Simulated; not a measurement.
This input was run:

```
crystal:
  lattice:
    - [3.9819548, 0.0, 0.0]
    - [0.0, 3.9819548, 0.0]
    - [0.0, 0.0, 3.9819548]
  atoms:
    - { symbol: Au, position: [0.5, 0.0, 0.0] }
    - { symbol: Au, position: [0.0, 0.5, 0.0] }
    - { symbol: Au, position: [0.0, 0.0, 0.5] }
basis:
  ecutwfc: 420
kpoints:
  mp_grid: { grid: [12, 12, 12] }
  band_path:
    path:
      - [[0.0, 0.0, 0.0], [0.0, 0.5, 0.0], [0.5, 0.5, 0.0], [0.0, 0.0, 0.0], [0.5, 0.5, 0.5], [0.0, 0.5, 0.0]]
      - [[0.5, 0.5, 0.5], [0.5, 0.5, 0.0]]
    npoints: 10
hamiltonian:
  xc: pbe
scf:
  occupations: { method: gaussian, width: 0.1 }
output:
  forces: true
  stress: true
  eigenvalues: true
  populations: true
  dos: { projected: true, de: 0.02 }
  bader: false
  write_density: true
  write_potential: true
  elf: true
  volumetric_format: npy
magnetization:
  noncollinear: true
  spin_orbit: true
```

Launched with:
```bash
dft run input.yaml --threads 1 --pin off --max-ram 3072MiB --backend cpu --events-out ev --progress --plain --runs-dir out
```

What will the band structure and density of states look like? The path is Γ–X–M–Γ–R–X|R–M.

A metal: 2 spinor bands cross the Fermi level along this path (the two partners of a degenerate pair count as two). At Γ the nearest levels lie 0.57 eV below and 2.50 eV above the Fermi level. The density of states at the Fermi level is about 0.97 per eV and cell (mean within 0.25 eV), or 0.32 per atom. By projected weight, the states within 0.3 eV of the Fermi level are Au 6s (60 %) and Au 5d (40 %); the projections cover about 80 % of the total there.

The structure is an invented one, so it need not be a known or stable phase.

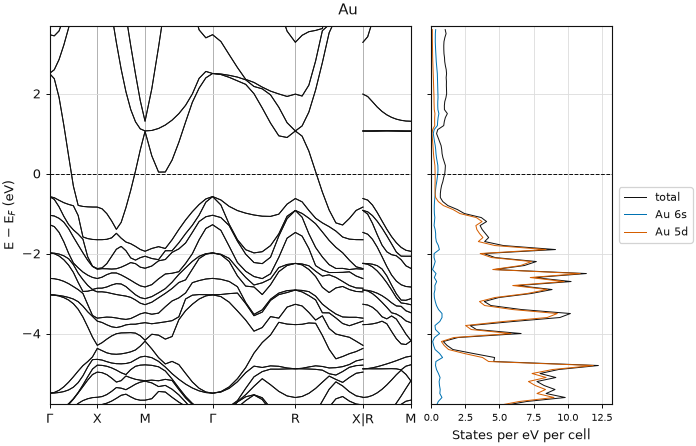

Band structure and density of states. Energies are counted from the Fermi level. The partial curves are projected on Löwdin-orthogonalised atomic shells; they sum to less than the total at higher energies, where shells without a projector contribute.

The PBE single point with spin-orbit coupling behind this (3 atoms in its input) took 94 s (wall time) on one thread of Intel Xeon Platinum 8375C (Ice Lake), with a peak memory of 0.78 GiB. The host was shared, so the time is rough. The program was a development build.
